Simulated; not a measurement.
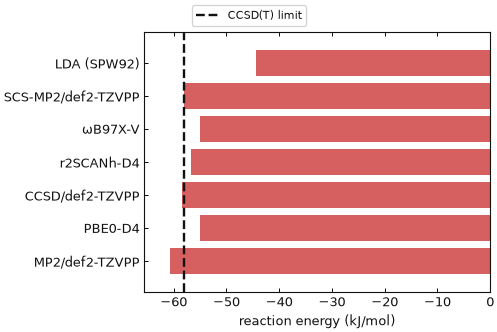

Electronic reaction energy of C₂H₈GaN (C[N](C)[GaH2]) + C₂H₈Ge ([CH3][GeH2][CH3]) → C₃H₁₀Ge ([CH3][GeH]([CH3])[CH3]) + CH₆GaN (C[NH][GaH2]) (SMILES in brackets) at several levels (functionals in def2-TZVPP unless a basis is named), isolated molecules at PBE0-D4 triple-zeta geometries, minima by their frequencies, no zero-point or thermal terms. The line is frozen-core CCSD(T) at the basis limit (MP2 extrapolated from triple and quadruple zeta, plus CCSD(T) less MP2 in a smaller set). The distance of SCS-MP2/def2-TZVPP, CCSD/def2-TZVPP and MP2/def2-TZVPP to the limit includes basis error.

### What range do the values span, the line included?

From −60.8 kJ/mol (MP2/def2-TZVPP) to −44.4 kJ/mol (LDA (SPW92)).

### Which level comes closest to the line (CCSD(T) limit), and which misses most?

Closest SCS-MP2/def2-TZVPP (−58.0 kJ/mol), against −58.1 kJ/mol; farthest LDA (SPW92) (−44.4 kJ/mol).

Caveats: no scalar relativity up to krypton; outer-core shells are correlated without core-valence functions, which makes the correlated values less sure.
